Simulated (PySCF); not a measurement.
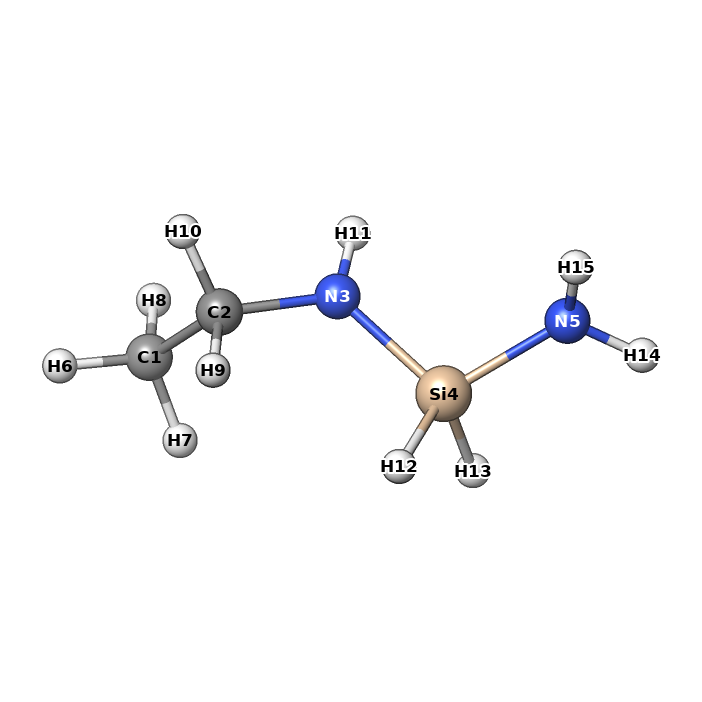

Numbered structure. Computed geometry: PBE0-D3(BJ)/def2-SVP optimisation. No frequency run is at hand to confirm it as a minimum.

List the bonds and their lengths.

```tsv
bond	length (Å)	order
C1–C2	1.523	single
C1–H6	1.102	single
C1–H7	1.101	single
C1–H8	1.102	single
C2–N3	1.445	single
C2–H9	1.103	single
C2–H10	1.106	single
N3–Si4	1.726	single
N3–H11	1.015	single
Si4–N5	1.724	single
Si4–H12	1.502	single
Si4–H13	1.502	single
N5–H14	1.013	single
N5–H15	1.013	single
```

Cost: the PBE0-D3(BJ)/def2-SVP geometry optimisation behind this (15 atoms in its input) needed 52 s of wall time on one thread of Arm Neoverse V1, with a peak memory of 0.52 GiB. The host was shared with other jobs, which can slow a run.
